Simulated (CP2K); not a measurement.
# 2-aminoimidazole: bond lengths and angles

2-aminoimidazole (C₃H₅N₃), its geometry optimised with PBE in CP2K. Hydrogen atoms carry no label.

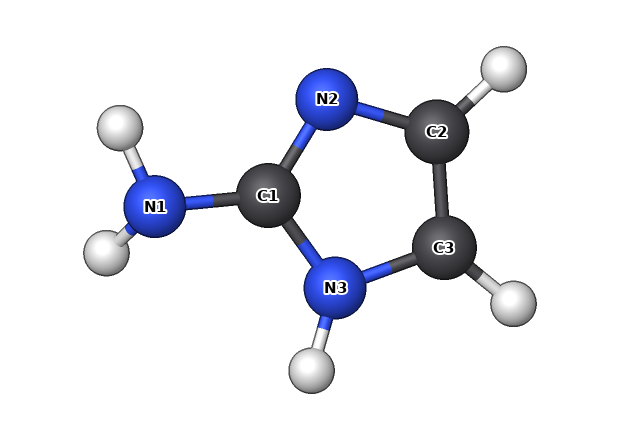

The atoms other than hydrogen don't lie in one plane. Among the bonds without hydrogen the shortest is a C–N bond with 1.324 Å, the longest an N–C bond with 1.397 Å.

| bond | length (Å) |
| --- | --- |
| N1–C1 | 1.397 |
| C1–N2 | 1.324 |
| C1–N3 | 1.372 |
| N2–C2 | 1.389 |
| C2–C3 | 1.372 |
| C3–N3 | 1.395 |

| angle | degrees |
| --- | --- |
| N1–C1–N2 | 126.0 |
| N1–C1–N3 | 122.1 |
| N2–C1–N3 | 111.8 |
| C1–N2–C2 | 105.0 |
| N2–C2–C3 | 111.0 |
| C2–C3–N3 | 105.0 |
| C1–N3–C3 | 107.1 |

Run time: 5.1 min on 2 threads of Arm Neoverse V2, shared host (CP2K, relaxation, PBE, C3H5N3, 11 atoms, basis TZV2P-MOLOPT).
